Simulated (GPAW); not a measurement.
# Bands by layer and vacuum level of an H-terminated C(111) film of 4 planes, part 2 of 2

How far below the vacuum do the levels of an H-terminated C(111) film of 4 planes lie, and where along the normal do they sit?

GPAW 26.7.0; DFT, PBEsol, PAW datasets of GPAW, plane waves, scalar-relativistic.

So far, gap on the k-mesh (eV): step 2 (relaxation) 3.07.

## (3) Layer-resolved bands, DOS and potential

The main run: bands along the zone's path, each state's share in the top and middle regions, the DOS and the planar potential.

The input, run.py:

```python
import json
import numpy as np
from ase import Atoms
from ase.parallel import paropen
from gpaw import GPAW, PW, FermiDirac, Mixer, MixerDif, setup_paths

setup_paths.insert(0, '.')
atoms = Atoms(['H', 'C', 'C', 'C', 'C', 'H'],
              cell=[[2.52225, 0.0, 0.0], [1.261125, 2.184332, 0.0], [0.0, 0.0, 18.794261]],
              scaled_positions=[[0.0, 0.0, 0.626214], [0.0, 0.0, 0.566891], [0.666667, 0.666667, 0.541091], [0.666667, 0.666667, 0.458909], [0.333334, 0.333334, 0.433109], [0.333333, 0.333333, 0.373786]],
              pbc=(True, True, True))
params = dict(mode=PW(500),
              xc='PBEsol',
              kpts={'size': (12, 12, 1), 'gamma': True},
              occupations=FermiDirac(0.02),
              nbands=-8,
              maxiter=200,
              txt='gs.txt',
              mixer=Mixer(0.05, 8, 80))
atoms.calc = calc = GPAW(**params)
atoms.get_potential_energy()
ef = calc.get_fermi_level()
nk, ns = len(calc.get_ibz_k_points()), calc.get_number_of_spins()
out = dict(free=atoms.get_potential_energy(force_consistent=True), ef=ef, nel=calc.get_number_of_electrons(), cell=atoms.cell[:], frac=atoms.get_scaled_positions(wrap=False),
           eig=[[calc.get_eigenvalues(k, s) for k in range(nk)] for s in range(ns)], forces=atoms.get_forces(apply_constraint=False))
out['v'] = calc.get_electrostatic_potential().mean(axis=(0, 1))
out['site_potential'] = calc.get_atomic_electrostatic_potentials()
dos = calc.dos(shift_fermi_level=False)
e = ef + np.arange(-30, 12, 0.05)
out['e'], out['dos'] = e - ef, dos.raw_dos(e, width=0.12)
kpts = [[-0.333333, 0.333333, 0.0], [-0.366667, 0.316667, 0.0], [-0.4, 0.3, 0.0], [-0.433333, 0.283333, 0.0], ..., [-0.35, 0.3, 0.0]]  # list cut here
bands = calc.fixed_density(kpts=kpts, symmetry='off', txt='bands.txt', convergence={'bands': -2})
out['band_e'] = [[bands.get_eigenvalues(k, s) for k in range(len(kpts))] for s in range(ns)]
bands.write('bands.gpw', mode='all')
with paropen('out.json', 'w') as f:
    json.dump(out, f, default=lambda a: a.tolist())
```

Started as:

```sh
> gpaw-setup -f PBEsol H > setup.log
> gpaw-setup -f PBEsol C > setup.log
> OMP_NUM_THREADS=1 mpirun -n 2 gpaw python run.py > run.log
```

Numbers of over 12 decimals in the logs are rounded to 6 here.

The log of the run:

```text
__  _  _
 | _ |_)|_||  |
 |__||  | ||/\| - 26.7.0

units:  Angstrom and eV
cores:  2
OpenMP: True

Versions:

Paths:
        _gpaw.cpython-312-x86_64-linux-gnu.so

Git-hashes:

OMP_NUM_THREADS: 1

Environment variables:
  GPAW_CPUPY:          False
  GPAW_DEBUG:          False
  GPAW_MPI_BACKEND:    cgpaw
  GPAW_MPI_OPTIONS:    None
  GPAW_NO_C_EXTENSION: False
  GPAW_NO_GPU_MPI:     False
  GPAW_TRACE:          False
  GPAW_USE_GPUS:       False

Input parameters:
  mode=PW(ecut=500.0),
  kpts=MonkhorstPack(size=(12, 12, 1), gamma=True),
  maxiter=200,
  mixer=Pulay(name='pulay', nmaxold=8, beta=0.05, weight=80, sigma=0.015, g_ss=None),
  nbands=-8,
  occupations=Occupations(name='fermi-dirac', width=0.02, fixmagmom=False),
  xc=XC(name='PBEsol')

Diagonalizing LCAO Hamiltonian
Converting LCAO to pw mode

       H

       C      C

              C
           C
          H

Atoms  # Å, Bohr magnetons
|   | symbol |        x |        y |         z |    initial magnetic moments |
|---|--------|----------|----------|-----------|-----------------------------|
| 0 |      H | 0.000000 | 0.000000 | 11.769229 | ( 0.0000,  0.0000,  0.0000) |
| 1 |      C | 0.000000 | 0.000000 | 10.654297 | ( 0.0000,  0.0000,  0.0000) |
| 2 |      C | 2.522251 | 1.456222 | 10.169405 | ( 0.0000,  0.0000,  0.0000) |
| 3 |      C | 2.522251 | 1.456222 |  8.624856 | ( 0.0000,  0.0000,  0.0000) |
| 4 |      C | 1.261128 | 0.728112 |  8.139964 | ( 0.0000,  0.0000,  0.0000) |
| 5 |      H | 1.261124 | 0.728110 |  7.025032 | ( 0.0000,  0.0000,  0.0000) |

Unit cell  # Å
| periodic |        x |        y |         z |   lengths |    angles |
|----------|----------|----------|-----------|-----------|-----------|
|      yes | 2.522250 | 0.000000 |  0.000000 |  2.522250 | 90.000000 |
|      yes | 1.261125 | 2.184332 |  0.000000 |  2.522250 | 90.000000 |
|      yes | 0.000000 | 0.000000 | 18.794261 | 18.794261 | 59.999993 |

Number of symmetries: 1
Symmetry operations  # r_c * U_cc + t_c -> r_c
|   | kind |            matrix            |
|---|------|------------------------------|
| 0 |  E   |  1, 0, 0,  0, 1, 0,  0, 0, 1 |

BZ-sampling:
  Number of BZ points: 144
  Number of IBZ points: 74

  Monkhorst-Pack size: [12, 12, 1]
  Monkhorst-Pack shift: [0.041667, 0.041667, 0.0]

K-points  # in reciprocal-cell coordinates
|     |                                coordinates |     weight |
|-----|--------------------------------------------|------------|
|   0 | ( -0.00000000,  -0.00000000,   0.00000000) | 0.00694444 |
|   1 | ( -0.00000000,   0.08333333,   0.00000000) | 0.01388889 |
|   2 | ( -0.00000000,   0.16666667,   0.00000000) | 0.01388889 |
|   3 | ( -0.00000000,   0.25000000,   0.00000000) | 0.01388889 |
|   4 | ( -0.00000000,   0.33333333,   0.00000000) | 0.01388889 |
|   5 | ( -0.00000000,   0.41666667,   0.00000000) | 0.01388889 |
|   6 | ( -0.00000000,   0.50000000,   0.00000000) | 0.00694444 |
|   7 | (  0.08333333,  -0.41666667,   0.00000000) | 0.01388889 |
|   8 | (  0.08333333,  -0.33333333,   0.00000000) | 0.01388889 |
|   9 | (  0.08333333,  -0.25000000,   0.00000000) | 0.01388889 |
| ... |                                            |            |
|  73 | (  0.50000000,   0.50000000,   0.00000000) | 0.00694444 |

Plane wave coefficients: 2666
Cutoff: 500.0 eV

Spin-components: 1 (collinear spins)
Bands:           17
Projectors:      26
Spin-degeneracy: 2
Datatype:        complex128

  Storage: CPU
  Wave functions: 52_715_232 bytes (26_357_616 per core)
  Projectors: 71_320_608 bytes (35_660_304 per core)

Parallelization:
  kpt:    2
  domain: 1
  band:   1

Density:
  Valence electrons: 18.0
  Components: 1
  Grid points: [14 14 98]
  Charge: 0.0  # |e|

Potential:
  Grid points: [14 14 98]

species:
  H:
    name:    Hydrogen
    Z:       1.0
    valence: 1
    core:    0
    charge:  0.0  # [|e|]
    compensation charges:
      type: gauss
      rc: 0.15  # [Å]
      lmax: 2
    cutoffs:
      filter: 0.85  # [Å]
      core: 0.53  # [Å]
    projectors
    | kind |    occ | energy [eV] | rcut [Å] |
    |------|--------|-------------|----------|
    |   1s |  1.000 |      -6.334 |    0.476 |
    |    s |        |      20.878 |    0.476 |
    |    p |        |       0.000 |    0.476 |

    Using partial waves for H as LCAO basis

  C:
    name:    Carbon
    Z:       6.0
    valence: 4
    core:    2
    charge:  0.0  # [|e|]
    compensation charges:
      type: gauss
      rc: 0.20  # [Å]
      lmax: 2
    cutoffs:
      filter: 1.14  # [Å]
      core: 1.14  # [Å]
    projectors
    | kind |    occ | energy [eV] | rcut [Å] |
    |------|--------|-------------|----------|
    |   2s |  2.000 |     -13.648 |    0.635 |
    |   2p |  2.000 |      -5.232 |    0.635 |
    |    s |        |      13.563 |    0.635 |
    |    p |        |      21.979 |    0.635 |
    |    d |        |       0.000 |    0.635 |

    Using partial waves for C as LCAO basis

Reference energy: -4116.336687  # eV

eigensolver:
  PPCG
  Converge bands: occupied
  niter=2

density mixing:
  Pulay-Mixer
  Linear mixing parameters: 0.05
  Old densities: 8
  Fourier metric: weight=80, sigma=0.015

occupation numbers:
  Fermi-Dirac:
    width: 0.0200  # eV

poisson solver:
  ecut: 4000.0  # eV

xc functional:
  name: PBEsol with 2 nearest neighbor stencil

Initialization done in: 2.203 s

convergence criteria:
- Maximum [total energy] change in last 3 cyles: 0.0005 eV / valence electron
- Maximum integral of absolute [dens]ity change: 0.0001 electrons / valence electron
- Maximum integral of absolute [eigenst]ate change: 4e-08 eV^2 / valence electron
maximum number of iterations: 200

SCF iterations
|iter     |     time |      energy | eigst |  dens |
|---------|----------|-------------|-------|-------|
|iter:   1|          |  -48.068233 | +0.28 |       |
|iter:   2|          |  -47.692085 | -1.48 | -0.71 |
|iter:   3|          |  -46.018384 | -1.08 | -0.75 |
|iter:   4|          |  -45.939494 | -2.34 | -1.19 |
|iter:   5|          |  -45.812290 | -1.94 | -1.19 |
|iter:   6|          |  -45.802366 | -3.10 | -1.68 |
|iter:   7|          |  -45.800237 | -2.96 | -1.77 |
|iter:   8|          |  -45.800667c| -4.32 | -2.26 |
|iter:   9|          |  -45.799964c| -3.32 | -2.22 |
|iter:  10|          |  -45.800113c| -4.82 | -2.83 |
|iter:  11|          |  -45.799998c| -4.87 | -2.89 |
|iter:  12|          |  -45.799991c| -6.35 | -3.55 |
|iter:  13|          |  -45.799993c| -6.37 | -3.91 |
|iter:  14|          |  -45.799991c| -6.52 | -3.95 |
|iter:  15|          |  -45.799991c| -7.64c| -4.70c|

Converged in 15 steps
SCF loop duration: 29.203 s (1.947 s/step)
Energy contributions relative to reference atoms: (reference = -4116.336687)

Energy contributions:
  Kinetic:          41.966862
  Coulomb:         -41.876103
  Zero:              0.045858
  External:          0.000000
  Xc:              -45.936609
  Entropy:           0.000000
  Spinorbit:         0.000000
  ----------------------------
  Free energy:     -45.799991
  Extrapolated:    -45.799991

dipole moment: (-8.626772, -4.980667, 0.000013)  # |e|*Ang

Fermi level: 0.875
Eigenvalues  # (at kpt = [-0.000, -0.000, 0.000])
| band index |      eig [eV] | occ [0-2] |
|------------|---------------|-----------|
|          0 |       -20.238 |     2.000 |
|          1 |       -17.472 |     2.000 |
|          2 |       -11.717 |     2.000 |
|          3 |        -7.194 |     2.000 |
|          4 |        -2.380 |     2.000 |
|          5 |        -1.903 |     2.000 |
|          6 |        -1.903 |     2.000 |
|          7 |        -0.459 |     2.000 |
|          8 |        -0.459 |     2.000 |
|          9 |         2.616 |     0.000 |
|         10 |         3.107 |     0.000 |
|         11 |         4.096 |     0.000 |
|         12 |         4.729 |     0.000 |
|         13 |         6.447 |     0.000 |
|         14 |         7.111 |     0.000 |
|         15 |         7.111 |     0.000 |
|         16 |         7.196 |     0.000 |

Gap: 3.074 eV
Transition (v -> c):
  (s=0, k=0, n=8, [-0.00, -0.00, 0.00]) -> (s=0, k=0, n=9, [-0.00, -0.00, 0.00])
No difference between direct/indirect transitions

Forces  # eV/Ang
|        x |        y |        z |
|----------|----------|----------|
|  0.00000 |  0.00001 | -0.01390 |  # H    0
|  0.00004 |  0.00003 |  0.01987 |  # C    1
| -0.00004 | -0.00003 |  0.17309 |  # C    2
|  0.00002 |  0.00001 | -0.17307 |  # C    3
| -0.00004 | -0.00002 | -0.01983 |  # C    4
|  0.00001 |  0.00000 |  0.01391 |  # H    5

Force computation time: 0.282  # s

timing:  # [seconds]
  Total:  61.866  # ━━━━━━━━━━━━━━━━━━━━━━━━━━━━━━━━━━━━━━━━━━━━━━━━━━━━━━━━━
  Init:    1.774  # ━╸
  SCF:    29.203  # ━━━━━━━━━━━━━━━━━━━━━━━━━━━
  Forces:  0.282  # ╸

Max RSS: 277.352  # MiB
```

The job ended after 64 s (2 MPI ranks of Intel Xeon at 2.80GHz (Skylake/Cascade Lake), shared host; 2.1 min of CPU time).

Numbers from this step:

```yaml
fermi_energy: 0.8747 eV
ionisation_potential_upper_face: 4.098 eV
ionisation_potential_lower_face: 4.098 eV
```

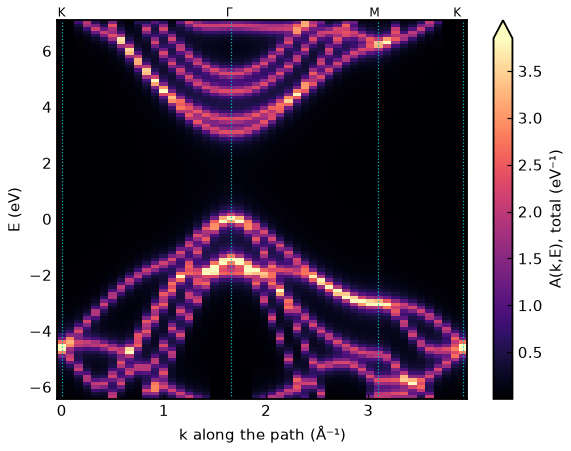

A(k,E), total over k along the path and E. Zero: valence-band maximum.

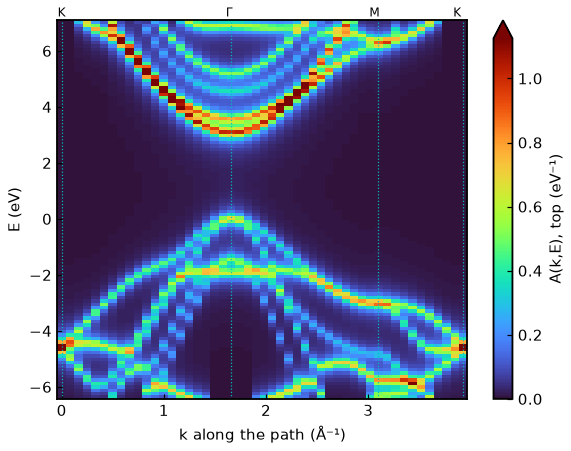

A(k,E), top over k along the path and E. Zero: valence-band maximum.

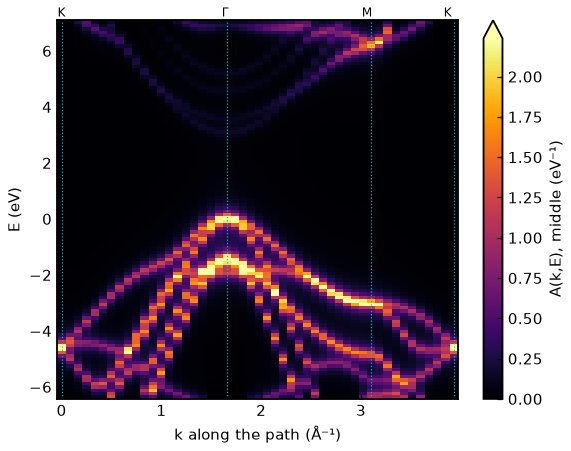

A(k,E), middle over k along the path and E. Zero: valence-band maximum.

Peaks of A(k,E) at the labelled points: for each region the eleven nearest the zero at most, each over 6 % of that point's highest, and the highest may be left out; weight and spread sum the levels within three half widths or 0.3 eV, so near peaks share levels. Peaks of the spectral function:

```tsv
point	weight on	E (eV)	A (1/eV)	weight near the peak	rms spread of levels (eV)
K	total	-4.57	5.591	3	0.059
K	top	-4.57	1.592	0.829	0.054
K	middle	-4.59	2.434	1.341	0.062
Γ	total	-1.91	2.538	1	0
Γ	total	-1.45	4.488	2	0
Γ	total	-0.01	4.308	2	0
Γ	total	3.07	2.354	1	0
Γ	total	3.55	2.378	1	0
Γ	total	4.55	2.321	1	0
Γ	total	5.19	2.281	1	0
Γ	total	6.91	2.152	1	0
Γ	top	-1.93	0.638	0.279	0
Γ	top	-1.45	0.538	0.224	0
Γ	top	-0.01	0.689	0.319	0
Γ	top	3.07	1.013	0.444	0
Γ	top	3.55	0.806	0.336	0
Γ	top	4.55	0.371	0.149	0
Γ	top	5.19	0.523	0.231	0
Γ	top	6.91	0.616	0.287	0
Γ	middle	-1.91	1.263	0.443	0
Γ	middle	-1.45	3.411	1.553	0
Γ	middle	-0.01	2.926	1.362	0
Γ	middle	6.91	0.222	0.103	0
M	total	-6.31	2.296	1	0
M	total	-5.77	2.335	1	0
M	total	-4.83	2.225	1	0
M	total	-3.01	4.266	2	0.005
M	total	6.25	3.445	2	0.072
M	top	-6.31	0.598	0.254	0
M	top	-5.77	0.823	0.365	0
M	top	-4.83	0.323	0.137	0
M	top	-3.01	0.935	0.439	0.005
M	top	6.29	0.89	0.485	0.066
M	middle	-6.31	1.1	0.491	0
M	middle	-5.77	0.689	0.269	0
M	middle	-4.83	1.58	0.725	0
M	middle	-3.01	2.395	1.123	0.005
M	middle	6.19	1.88	1.03	0.067
```

From the valence-band maximum. The planar mean, electrostatic potential by z:

```tsv
z (Å)	planar mean, electrostatic potential (eV)
0	4.10
2	4.10
4	4.10
6	3.84
8	-15.9
10	-15.0
12	1.20
14	4.09
16	4.10
18	4.10
```

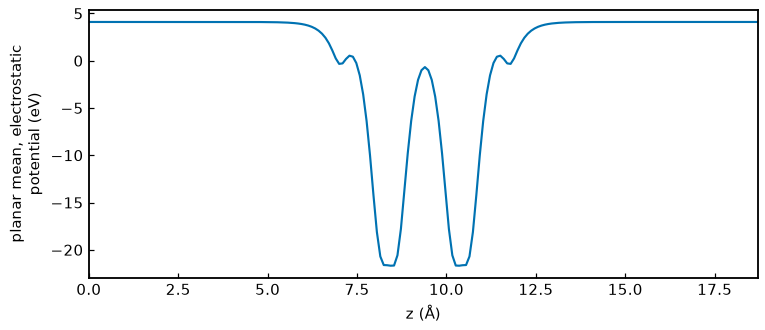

Planar mean, electrostatic potential, plotted against z.

The DOS has structure finer than the step of the table below, so its rows give means over 1 eV, whole bins alone (the curve runs from -21.0 to 7.18 eV). Peaks (eV: height): -7.1: 2.56, -6.6: 2.60, -5.3: 3.18, -4.4: 3.24, -3.0: 3.05, 6.0: 2.53, 6.7: 3.59.

Table of DOS by E, zero at the valence-band maximum; means over each step:

```tsv
E (eV)	DOS (states/eV/cell)
-20	0.0871
-19	0.318
-18	0.334
-17	0.423
-16	0.605
-15	0.737
-14	0.659
-13	0.643
-12	0.341
-11	1.02
-10	1.28
-9	0.517
-8	0.624
-7	1.65
-6	1.53
-5	1.98
-4	1.45
-3	1.81
-2	1.55
-1	0.334
0	0.110
1	0
2	0
3	0.105
4	0.631
5	1.12
6	1.50
```

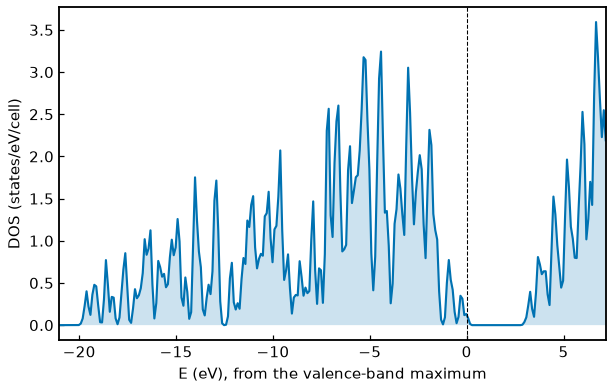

DOS, plotted against E.

Electrostatic potential energy averaged over the atom's compensation charge by atom:

```tsv
atom	electrostatic potential energy averaged over the atom's compensation charge (eV)
H1	-44
C2	-138
C3	-138
C4	-138
C5	-138
H6	-44
```

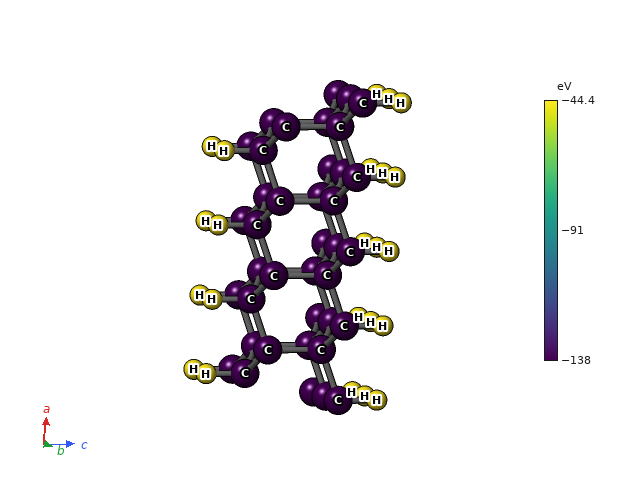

Atoms coloured by electrostatic potential energy averaged over the atom's compensation charge. 4×2×1 cells are drawn. Some periodic images of atoms are drawn too.

States with weight above 0.08 nearest the zero at K of the zone, within the window kept, -6.6 to 7.3 eV (levels that the program groups as degenerate share a row):

```tsv
E (eV)	weight, total	weight, top	weight, middle
-4.67	1.00	0.21	0.59
-4.55	2.00	0.62	0.75
```

States with weight above 0.08 nearest the zero at Γ of the zone, within the window kept, -6.6 to 7.3 eV (levels that the program groups as degenerate share a row):

```tsv
E (eV)	weight, total	weight, top	weight, middle
-1.92	1.00	0.28	0.44
-1.45	2.00	0.22	1.55
0.00	2.00	0.32	1.36
3.07	1.00	0.44	0.07
3.57	1.00	0.34	0.05
4.55	1.00	0.15	0.05
5.19	1.00	0.23	0.06
6.91	1.00	0.29	0.10
```

States with weight above 0.08 nearest the zero at M of the zone, within the window kept, -6.6 to 7.3 eV (levels that the program groups as degenerate share a row):

```tsv
E (eV)	weight, total	weight, top	weight, middle
-6.32	1.00	0.25	0.49
-5.76	1.00	0.36	0.27
-4.83	1.00	0.14	0.72
-3.01	1.00	0.25	0.50
-3.00	1.00	0.19	0.62
6.17	1.00	0.15	0.70
6.32	1.00	0.34	0.32
```

The largest force component on a free atom is 0.020 eV/Å, so the atoms are at rest for these settings too.

## (4) Outcome

```yaml
ionisation_potential: 4.10 eV
electron_affinity_kohn_sham: 1.02 eV
```

**Reading.** The valence top of an H-terminated C(111) film of 4 planes lies 4.10 eV below the vacuum and the lowest empty level 1.02 eV. The gap on the path is direct at Γ. No level with weight over 0.3 between −3.0 and 3.0 eV at the labelled points has over 36 % of its weight in the top region and under 6 % in the middle, the test used here for a surface state; levels near these limits can still be surface states of a thicker slab. The slab's own atoms span 2.5 Å, so bulk bands appear as a few quantum-well levels, and states of the two faces can mix. The affinity uses the Kohn–Sham gap, which is too small, so the true affinity is lower and the true ionisation potential usually higher.

[Logs are printed without paths, hosts, clocks, repeated set-up lines and the standing remarks that a program may print on its own settings, such as how far it seeks lower states.]

[Hosts, paths, dates, database ids (printed as entryN), source tags and the programs' standing remarks are cut or masked in the printed files.]

[Maps of the electrostatic potential energy from the unnamed code leave out the sawtooth potential of an applied field or a dipole correction, so their vacuum need not be flat; work functions include it.]
